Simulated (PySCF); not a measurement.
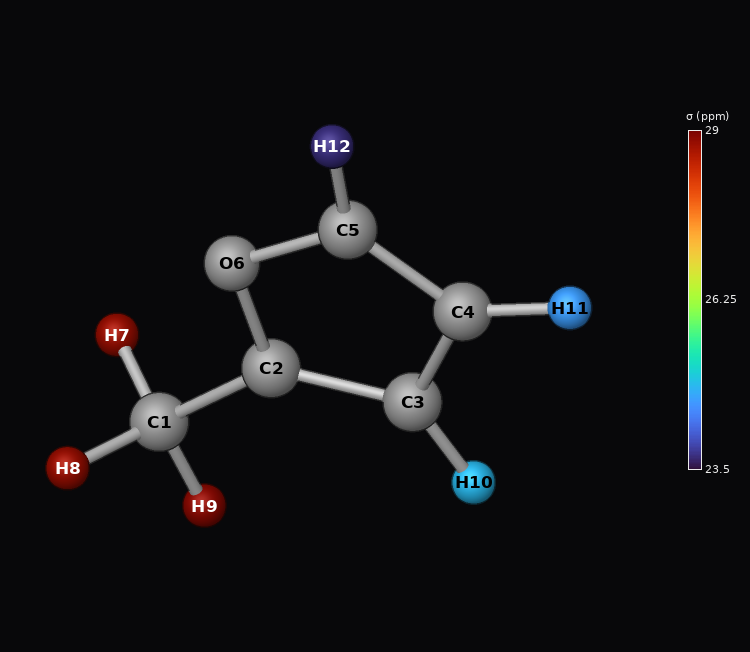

Atoms are coloured by their isotropic NMR shieldings (H only, the others grey). The computed structure is the end point of a PBE0-D3(BJ)/def2-SVP optimisation. No frequency run is at hand to confirm it as a minimum. Method: GIAO PBE0/pcSseg-1 NMR shielding, non-relativistic, IEF-PCM dimethylsulfoxide (PySCF 2.14.0).

Give the isotropic NMR shieldings of the H atoms atom by atom.

```csv
atom,σ (ppm)
H7,28.79
H8,28.79
H9,28.88
H10,24.87
H11,24.62
H12,23.74
```

Timing: the PBE0/pcSseg-1 NMR shielding run behind this (12 atoms in its input) took 16 s of wall time on one thread (processor not recorded).
